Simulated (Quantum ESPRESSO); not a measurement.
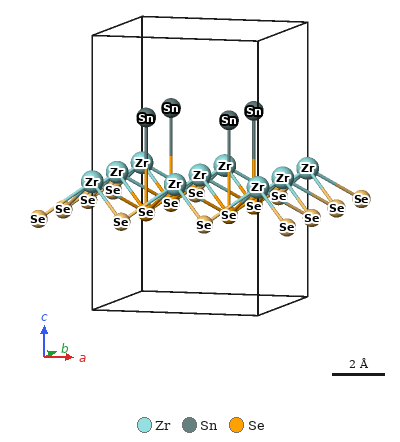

*The input geometry (ball-and-stick view of the 2 × 2 repeat of the cell, with the vacuum cut short, seen slightly off an axis; neighbours outside the cell are drawn fainter). An atom can appear more than once, as a periodic image.*

# Run report: ZrSnSe, geometry relaxation (part 1 of 2)

- system: ZrSnSe (3 atoms in the cell)
- method: Kohn-Sham DFT of a periodic cell, PBEsol with D3, GBRV 1.5 PBEsol, no spin polarisation (Quantum ESPRESSO 7.5)

### Output
```
This program is part of the open-source Quantum ESPRESSO suite
     for quantum simulation of materials; please cite
         "P. Giannozzi et al., J. Phys.:Condens. Matter 21 395502 (2009);
         "P. Giannozzi et al., J. Phys.:Condens. Matter 29 465901 (2017);
         "P. Giannozzi et al., J. Chem. Phys. 152 154105 (2020);
          URL
     in publications or presentations arising from this work. More details at

     Presently no symmetry can be used with electric field

     K-points division:     npool     =       2
     Subspace diagonalization in iterative solution of the eigenvalue problem:
     a serial algorithm will be used

     G-vector sticks info
     --------------------
     sticks:   dense  smooth     PW     G-vecs:    dense   smooth      PW
     Sum         973     777    233               208711   149257   24173

     Using Slab Decomposition

     bravais-lattice index     =            0
     lattice parameter (alat)  =       6.3219  a.u.
     unit-cell volume          =    2317.7381 (a.u.)^3
     number of atoms/cell      =            3
     number of atomic types    =            3
     number of electrons       =        32.00
     number of Kohn-Sham states=           24
     kinetic-energy cutoff     =      61.0000  Ry
     charge density cutoff     =     305.0000  Ry
     scf convergence threshold =      6.0E-08
     mixing beta               =       0.3000
     number of iterations used =            8  local-TF  mixing
     energy convergence thresh.=      1.0E-04
     force convergence thresh. =      1.0E-03
     Exchange-correlation= SLA  PW   PSX  PSC
                           (   1   4  10   8   0   0   0)
     nstep                     =           40

     celldm(1)=   6.321928  celldm(2)=   0.000000  celldm(3)=   0.000000
     celldm(4)=   0.000000  celldm(5)=   0.000000  celldm(6)=   0.000000

     crystal axes: (cart. coord. in units of alat)
               a(1) = (   1.000000   0.000000   0.000000 )
               a(2) = (   0.000000   1.000000   0.000000 )
               a(3) = (   0.000000   0.000000   9.173093 )

     reciprocal axes: (cart. coord. in units 2 pi/alat)
               b(1) = (  1.000000  0.000000  0.000000 )
               b(2) = (  0.000000  1.000000  0.000000 )
               b(3) = (  0.000000  0.000000  0.109014 )

     PseudoPot. # 1 for Zr read from file:
     zr_pbesol_v1.uspp.F.UPF
     Pseudo is Ultrasoft + core correction, Zval = 12.0
     Generated by new atomic code, or converted to UPF format
     Using radial grid of  887 points,  6 beta functions with:
                l(1) =   0
                l(2) =   0
                l(3) =   1
                l(4) =   1
                l(5) =   2
                l(6) =   2
     Q(r) pseudized with  6 coefficients,  rinner =    1.200   1.200   1.200
                                                       1.200   1.200

     PseudoPot. # 2 for Sn read from file:
     sn_pbesol_v1.4.uspp.F.UPF
     Pseudo is Ultrasoft + core correction, Zval = 14.0
     Generated by new atomic code, or converted to UPF format
     Using radial grid of  891 points,  6 beta functions with:
                l(1) =   0
                l(2) =   0
                l(3) =   1
                l(4) =   1
                l(5) =   2
                l(6) =   2
     Q(r) pseudized with  8 coefficients,  rinner =    1.350   1.350   1.350
                                                       1.350   1.350

     PseudoPot. # 3 for Se read from file:
     se_pbesol_v1.uspp.F.UPF
     Pseudo is Ultrasoft + core correction, Zval =  6.0
     Generated by new atomic code, or converted to UPF format
     Using radial grid of  877 points,  6 beta functions with:
                l(1) =   0
                l(2) =   0
                l(3) =   1
                l(4) =   1
                l(5) =   2
                l(6) =   2
     Q(r) pseudized with  8 coefficients,  rinner =    1.300   1.300   1.300
                                                       1.300   1.300

     atomic species   valence    mass     pseudopotential
     Zr               12.00    91.22400     Zr( 1.00)
     Sn               14.00   118.71000     Sn( 1.00)
     Se                6.00    78.97100     Se( 1.00)

     No symmetry found

   Cartesian axes

     site n.     atom                  positions (alat units)
         1        Zr     tau(   1) = (   0.0000000   0.0000000   2.5746121  )
         2        Sn     tau(   2) = (   0.5000000   0.5000000   3.2824997  )
         3        Se     tau(   3) = (   0.5000000   0.5000000   2.1795270  )

     --------------------------------------------
     DFT-D3 Dispersion Correction (3-body terms):
     --------------------------------------------
       Reference C6 values for interpolation:

         atom   Coordination number   C6
         Se         0.000           427.35
         Se         0.990           427.57
         Se         1.981           421.05
         Zr         0.000          3645.44
         Zr         1.935          1137.36
         Zr         3.911           917.38
         Sn         0.000          1255.14
         Sn         0.951          1084.09
         Sn         1.950          1010.83
         Sn         2.926           818.29
         Sn         3.912           672.20

       Values used:

         atom   Coordination number  R0_AB[au]  C6      C8
         Zr        10.288            3.836    917.38 152111.45
         Sn         5.065            3.957    672.20  84369.10
         Se         4.511            3.332    421.05  29958.36

         Molecular C6 ( Ry / a.u.^6 ) =      5875.94

     number of k points=    20  Fermi-Dirac smearing, width (Ry)=  0.0073
                       cart. coord. in units 2pi/alat
        k(    1) = (   0.0000000   0.0000000   0.0000000), wk =   0.0555556
        k(    2) = (   0.0000000   0.1666667   0.0000000), wk =   0.1111111
        k(    3) = (   0.0000000   0.3333333   0.0000000), wk =   0.1111111
        k(    4) = (   0.0000000  -0.5000000   0.0000000), wk =   0.0555556
        k(    5) = (   0.1666667   0.0000000   0.0000000), wk =   0.1111111
        k(    6) = (   0.1666667   0.1666667   0.0000000), wk =   0.1111111
        k(    7) = (   0.1666667   0.3333333   0.0000000), wk =   0.1111111
        k(    8) = (   0.1666667  -0.5000000   0.0000000), wk =   0.1111111
        k(    9) = (   0.1666667  -0.3333333   0.0000000), wk =   0.1111111
        k(   10) = (   0.1666667  -0.1666667   0.0000000), wk =   0.1111111
        k(   11) = (   0.3333333   0.0000000   0.0000000), wk =   0.1111111
        k(   12) = (   0.3333333   0.1666667   0.0000000), wk =   0.1111111
        k(   13) = (   0.3333333   0.3333333   0.0000000), wk =   0.1111111
        k(   14) = (   0.3333333  -0.5000000   0.0000000), wk =   0.1111111
        k(   15) = (   0.3333333  -0.3333333   0.0000000), wk =   0.1111111
        k(   16) = (   0.3333333  -0.1666667   0.0000000), wk =   0.1111111
        k(   17) = (  -0.5000000   0.0000000   0.0000000), wk =   0.0555556
        k(   18) = (  -0.5000000   0.1666667   0.0000000), wk =   0.1111111
        k(   19) = (  -0.5000000   0.3333333   0.0000000), wk =   0.1111111
        k(   20) = (  -0.5000000  -0.5000000   0.0000000), wk =   0.0555556

     Dense  grid:   208711 G-vectors     FFT dimensions: (  36,  36, 324)

     Smooth grid:   149257 G-vectors     FFT dimensions: (  32,  32, 300)
     Real space treatment of Q(r)

     Initializing real-space augmentation for DENSE grid
     Message from routine real_space_q:
     integrated real space q too different from target q
     Largest difference:   0.000209 for atom type # 2

     Initial potential from superposition of free atoms

     starting charge      30.9979, renormalised to      32.0000

     negative rho (up, down):  6.115E-02 0.000E+00

     Adding external electric field

     Computed dipole along edir(3) :
        Dipole                3.0790 Ry au,          7.8260 Debye
        Dipole field          0.0167 Ry au,

        Potential amp.       -1.8731 Ry
        Total length         56.1011 bohr

     Starting wfcs are   26 randomized atomic wfcs

     Self-consistent Calculation

     iteration #  1     ecut=    61.00 Ry     beta= 0.30
     Davidson diagonalization with overlap
     ethr =  1.00E-02,  avg # of iterations = 12.8

     negative rho (up, down):  2.943E-01 0.000E+00

     Adding external electric field

     Computed dipole along edir(3) :
        Dipole               -6.3554 Ry au,        -16.1538 Debye
        Dipole field         -0.0345 Ry au,

        Potential amp.        3.8662 Ry
        Total length         56.1011 bohr

     total energy              =    -287.85630697 Ry
     estimated scf accuracy    <     268.66815738 Ry

     iteration #  2     ecut=    61.00 Ry     beta= 0.30
     Davidson diagonalization with overlap
     ethr =  1.00E-02,  avg # of iterations = 11.4

     negative rho (up, down):  2.451E-01 0.000E+00

     Adding external electric field

     Computed dipole along edir(3) :
        Dipole                3.3328 Ry au,          8.4710 Debye
        Dipole field          0.0181 Ry au,

        Potential amp.       -2.0275 Ry
        Total length         56.1011 bohr

     total energy              =    -282.99707531 Ry
     estimated scf accuracy    <     545.23393069 Ry

     iteration #  3     ecut=    61.00 Ry     beta= 0.30
     Davidson diagonalization with overlap
     ethr =  1.00E-02,  avg # of iterations =  8.4

     negative rho (up, down):  5.287E-01 0.000E+00

     Adding external electric field

     Computed dipole along edir(3) :
        Dipole                1.8560 Ry au,          4.7175 Debye
        Dipole field          0.0101 Ry au,

        Potential amp.       -1.1291 Ry
        Total length         56.1011 bohr

     total energy              =    -297.16515896 Ry
     estimated scf accuracy    <     135.14520531 Ry

     iteration #  4     ecut=    61.00 Ry     beta= 0.30
     Davidson diagonalization with overlap
     ethr =  1.00E-02,  avg # of iterations =  4.5

     negative rho (up, down):  4.124E-01 0.000E+00

     Adding external electric field

     Computed dipole along edir(3) :
        Dipole                1.6190 Ry au,          4.1150 Debye
        Dipole field          0.0088 Ry au,

        Potential amp.       -0.9849 Ry
        Total length         56.1011 bohr

     total energy              =    -301.84535981 Ry
     estimated scf accuracy    <       1.81565189 Ry

     iteration #  5     ecut=    61.00 Ry     beta= 0.30
     Davidson diagonalization with overlap
     ethr =  5.67E-03,  avg # of iterations =  2.1

     negative rho (up, down):  1.950E-01 0.000E+00

     Adding external electric field

     Computed dipole along edir(3) :
        Dipole                0.5794 Ry au,          1.4727 Debye
        Dipole field          0.0031 Ry au,

        Potential amp.       -0.3525 Ry
        Total length         56.1011 bohr

     total energy              =    -301.57080611 Ry
     estimated scf accuracy    <       1.39741469 Ry

     iteration #  6     ecut=    61.00 Ry     beta= 0.30
     Davidson diagonalization with overlap
     ethr =  4.37E-03,  avg # of iterations =  2.6

     negative rho (up, down):  1.813E-01 0.000E+00

     Adding external electric field

     Computed dipole along edir(3) :
        Dipole                0.6018 Ry au,          1.5297 Debye
        Dipole field          0.0033 Ry au,

        Potential amp.       -0.3661 Ry
        Total length         56.1011 bohr

     total energy              =    -301.65573753 Ry
     estimated scf accuracy    <       0.49012195 Ry

     iteration #  7     ecut=    61.00 Ry     beta= 0.30
     Davidson diagonalization with overlap
     ethr =  1.53E-03,  avg # of iterations =  3.6

     negative rho (up, down):  1.085E-01 0.000E+00

     Adding external electric field

     Computed dipole along edir(3) :
        Dipole                0.6308 Ry au,          1.6034 Debye
        Dipole field          0.0034 Ry au,

        Potential amp.       -0.3838 Ry
        Total length         56.1011 bohr

     total energy              =    -301.62683905 Ry
     estimated scf accuracy    <       0.47304382 Ry

     iteration #  8     ecut=    61.00 Ry     beta= 0.30
     Davidson diagonalization with overlap
     ethr =  1.48E-03,  avg # of iterations =  1.4

     negative rho (up, down):  1.406E-01 0.000E+00

     Adding external electric field

     Computed dipole along edir(3) :
        Dipole                0.4569 Ry au,          1.1614 Debye
        Dipole field          0.0025 Ry au,

        Potential amp.       -0.2780 Ry
        Total length         56.1011 bohr

     total energy              =    -301.61868344 Ry
     estimated scf accuracy    <       0.47139621 Ry

     iteration #  9     ecut=    61.00 Ry     beta= 0.30
     Davidson diagonalization with overlap
     ethr =  1.47E-03,  avg # of iterations =  1.1

     negative rho (up, down):  1.231E-01 0.000E+00

     Adding external electric field

     Computed dipole along edir(3) :
        Dipole                0.6152 Ry au,          1.5636 Debye
        Dipole field          0.0033 Ry au,

        Potential amp.       -0.3742 Ry
        Total length         56.1011 bohr

     total energy              =    -301.60871370 Ry
     estimated scf accuracy    <       0.38034738 Ry

     iteration # 10     ecut=    61.00 Ry     beta= 0.30
     Davidson diagonalization with overlap
     ethr =  1.19E-03,  avg # of iterations =  1.0

     negative rho (up, down):  2.557E-01 0.000E+00

     Adding external electric field

     Computed dipole along edir(3) :
        Dipole                1.1483 Ry au,          2.9186 Debye
        Dipole field          0.0062 Ry au,

        Potential amp.       -0.6985 Ry
        Total length         56.1011 bohr

     total energy              =    -301.57524200 Ry
     estimated scf accuracy    <       0.32798775 Ry

[... 118 further cycles ...]
     iteration #  4     ecut=    61.00 Ry     beta= 0.30
     Davidson diagonalization with overlap
     ethr =  3.01E-08,  avg # of iterations =  2.5

     negative rho (up, down):  6.035E-02 0.000E+00

     Adding external electric field

     Computed dipole along edir(3) :
        Dipole               -0.0659 Ry au,         -0.1674 Debye
        Dipole field         -0.0004 Ry au,

        Potential amp.        0.0401 Ry
        Total length         56.1011 bohr

     total energy              =    -301.52000129 Ry
     estimated scf accuracy    <       0.00000251 Ry

     iteration #  5     ecut=    61.00 Ry     beta= 0.30
     Davidson diagonalization with overlap
     ethr =  7.85E-09,  avg # of iterations =  2.6

     negative rho (up, down):  6.035E-02 0.000E+00

     Adding external electric field

     Computed dipole along edir(3) :
        Dipole               -0.0634 Ry au,         -0.1611 Debye
        Dipole field         -0.0003 Ry au,

        Potential amp.        0.0386 Ry
        Total length         56.1011 bohr

     total energy              =    -301.52000103 Ry
     estimated scf accuracy    <       0.00000129 Ry

     iteration #  6     ecut=    61.00 Ry     beta= 0.30
     Davidson diagonalization with overlap
     ethr =  4.04E-09,  avg # of iterations =  2.0

     negative rho (up, down):  6.035E-02 0.000E+00

     Adding external electric field

     Computed dipole along edir(3) :
        Dipole               -0.0629 Ry au,         -0.1600 Debye
        Dipole field         -0.0003 Ry au,

        Potential amp.        0.0383 Ry
        Total length         56.1011 bohr

     total energy              =    -301.52000095 Ry
     estimated scf accuracy    <       0.00000039 Ry

     iteration #  7     ecut=    61.00 Ry     beta= 0.30
     Davidson diagonalization with overlap
     ethr =  1.23E-09,  avg # of iterations =  1.4

     negative rho (up, down):  6.036E-02 0.000E+00

     Adding external electric field

     Computed dipole along edir(3) :
        Dipole               -0.0611 Ry au,         -0.1552 Debye
        Dipole field         -0.0003 Ry au,

        Potential amp.        0.0372 Ry
        Total length         56.1011 bohr

     total energy              =    -301.52000095 Ry
     estimated scf accuracy    <       0.00000028 Ry

     iteration #  8     ecut=    61.00 Ry     beta= 0.30
     Davidson diagonalization with overlap
     ethr =  8.81E-10,  avg # of iterations =  2.0

     negative rho (up, down):  6.037E-02 0.000E+00

     Adding external electric field

     Computed dipole along edir(3) :
        Dipole               -0.0606 Ry au,         -0.1541 Debye
        Dipole field         -0.0003 Ry au,

        Potential amp.        0.0369 Ry
        Total length         56.1011 bohr

     total energy              =    -301.52000125 Ry
     estimated scf accuracy    <       0.00000017 Ry

     iteration #  9     ecut=    61.00 Ry     beta= 0.30
     Davidson diagonalization with overlap
     ethr =  5.19E-10,  avg # of iterations =  1.0

     negative rho (up, down):  6.038E-02 0.000E+00

     Adding external electric field

     Computed dipole along edir(3) :
        Dipole               -0.0598 Ry au,         -0.1520 Debye
        Dipole field         -0.0003 Ry au,

        Potential amp.        0.0364 Ry
        Total length         56.1011 bohr

     total energy              =    -301.52000131 Ry
     estimated scf accuracy    <       0.00000008 Ry

     iteration # 10     ecut=    61.00 Ry     beta= 0.30
     Davidson diagonalization with overlap
     ethr =  2.42E-10,  avg # of iterations =  1.9

     negative rho (up, down):  6.038E-02 0.000E+00

     Adding external electric field

     Computed dipole along edir(3) :
        Dipole               -0.0597 Ry au,         -0.1519 Debye
        Dipole field         -0.0003 Ry au,

        Potential amp.        0.0363 Ry
        Total length         56.1011 bohr
```

The PBEsol+D3 relaxation behind this (3 atoms in its input) took 13 min (wall time) on 2 MPI ranks of Intel Xeon Platinum 8488C (Sapphire Rapids). Launch command: `OMP_NUM_THREADS=1 mpirun -n 2 pw.x -nk 2 -in pw.in > pw.out`. The host was shared, so the time is rough.
